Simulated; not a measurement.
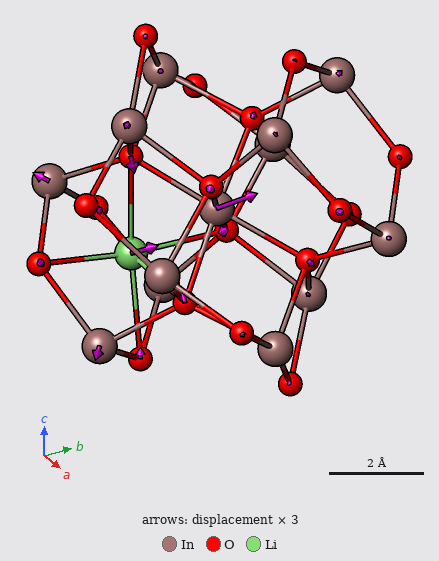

A relaxation of a defect cell of composition In32O48Li (cell charge −1). The starting structure is drawn; purple arrows show the displacements, magnified 3 times.

Style: ball-and-stick. Shown: the atoms within 4.2 Å of the atom that moves most (axes of the cell of the calculation (origin shifted)), from a free direction.

These are results of DFT, PBEsol, PAW, plane waves, not measurements. Set-up: plane-wave cutoff 420 eV; k-point mesh 1 × 1 × 1; mesh shifted by (0.25, 0.25, 0.25); no spin polarisation; atoms relaxed in a fixed cell; force threshold 0.03 eV/Å; at most 80 steps.

### Atoms of which element are displaced furthest, and by how much?

Indium: up to 0.35 Å, against 0.23 Å for lithium.

### Describe the change and its energy.

Over 6 geometry steps the energy falls by 2.178 eV per cell of the calculation. Largest force component: 2.2 eV/Å at the start, 0.0019 eV/Å at the end. The atom that moves furthest is an In atom (0.35 Å roughly along [1 1 1]). Largest moves by element: In 0.35 Å, Li 0.23 Å, O 0.15 Å. The cell doesn't change. Among the contacts that change: Li–O 2.380 → 2.101 Å, In–Li 2.319 → 2.582 Å, Li–O 2.334 → 2.098 Å, In–Li 2.371 → 2.583 Å. Among the angles between lasting bonds that change: In–O–In 124.1° → 140.9°, In–O–In 125.5° → 140.9°, O–In–O 178.4° → 163.1°.

Limits of the set-up: the cell is charged, on a uniform background, and energies carry no finite-size correction.

Cost: the PBEsol relaxation behind this (81 atoms in its input) took 6 s (wall time) on one NVIDIA GB200 GPU, with 8 threads of Arm Neoverse V2. Command: `dft run in.yaml --threads 8 --pin off --max-ram 118750MiB --runs-dir r --events-out ev --progress --plain --backend cuda --devices 0, --max-vram 170GiB`. The host was shared, so the time is rough. The program was a development build.
